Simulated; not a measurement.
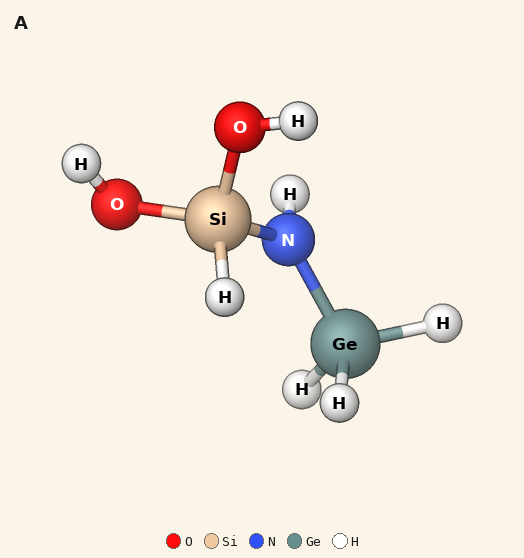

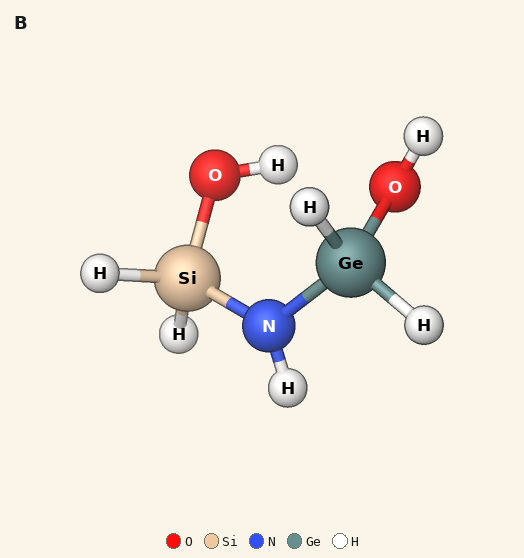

2 stationary structures of one formula. Geometries: PBE0-D4/def2-TZVP. Electronic energies: CCSD(T)/CBS (MP2 limit from def2-TZVPP and def2-QZVPP plus CCSD(T) − MP2), without zero-point energy. No frequency run is at hand to confirm each as a minimum. Each is one conformer, not always the lowest.

Question: Which structure is the most stable?

Answer: A is lowest; B lies 74.4 kJ/mol above it. A is `O[SiH](O)[NH][GeH3]`, B is `O[SiH2][NH][GeH2][OH]`.

Give E(B) − E(A) in kJ/mol at these levels too: PBE0-D4/def2-TZVP; RHF-CCSD(T) (frozen core)/def2-TZVPP; ωB97M-V/def2-TZVPP; B3LYP-D4/def2-TZVPP; RHF-MP2 (frozen core)/def2-QZVPP; ωB97X-V/def2-TZVPP; PBE0-D4/def2-TZVPP; B2PLYP (frozen core)/def2-TZVPP.

```csv
level,E(B) − E(A) (kJ/mol)
PBE0-D4/def2-TZVP,+73.2
RHF-CCSD(T) (frozen core)/def2-TZVPP,+72.6
ωB97M-V/def2-TZVPP,+75.0
B3LYP-D4/def2-TZVPP,+72.7
RHF-MP2 (frozen core)/def2-QZVPP,+73.0
ωB97X-V/def2-TZVPP,+71.8
PBE0-D4/def2-TZVPP,+73.8
B2PLYP (frozen core)/def2-TZVPP,+73.8
```

Timing: 16 of the runs behind this (inputs of 12 atoms) needed 2.3 to 63 s of wall time each (median 4.5 s), on one NVIDIA H100 GPU, with 2 threads of AMD EPYC 7R13. The hosts and some GPUs were shared, and the program was a development build.
